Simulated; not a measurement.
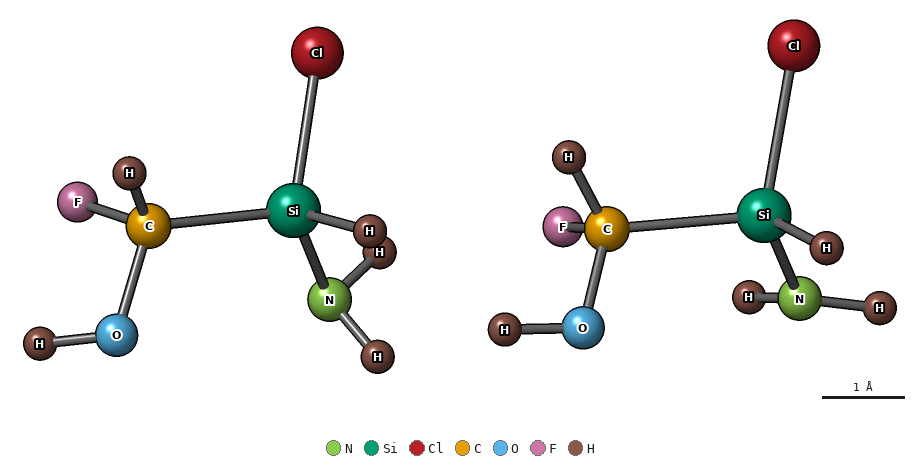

Two geometries of CH5ClFNOSi, drawn at one scale. One is the start of a relaxation, the other its converged end. The picture is a ball-and-stick view, seen at a tilt.

Computed with RKS revPBE/def2-SVP. Set-up: no spin polarisation; force threshold 0.015 eV/Å; at most 40 steps.

### Which geometry has the lower energy?

The right one is the relaxed one. The run was meant to prepare an end point of a later path (inversion) calculation, from a guessed geometry; whether the relaxed structure still is that end point isn't judged here. The largest move after the best rigid fit is that of an H atom, 1.24 Å. By element the largest moves are H 1.24 Å, Cl 0.68 Å, F 0.67 Å, C 0.28 Å, Si 0.26 Å, N 0.16 Å. Near-neighbour distances that change, for instance: C–H 1.027 → 1.118 Å, Cl–Si 2.062 → 2.118 Å, C–O 1.428 → 1.387 Å, H–N 1.064 → 1.024 Å. Among the angles between lasting bonds that change: Si–N–H 104.0° → 117.0°, Si–N–H 109.9° → 121.0°, N–Si–C 115.8° → 105.9°. Among other motions, groups turn about C–O by about 50°, C–Si by about 25°. Over 24 accepted moves (26 points after the start) the energy falls by 90.6 kJ/mol. The largest force component goes from 4 to 0.0084 eV/Å. The line search rejected the trial steps at points 9, 21 of the run, counted from 0.

Timing: the revPBE/def2-SVP relaxation behind this (11 atoms in its input) needed 78 s of wall time on 2 threads of Arm Neoverse V2, with a peak memory of 0.21 GiB. The command was `dft run input.yaml --threads 2 --pin off --max-ram 3072MiB --backend cpu --events-out ev --progress --plain --runs-dir out`. The host was shared, and the program was a development build.
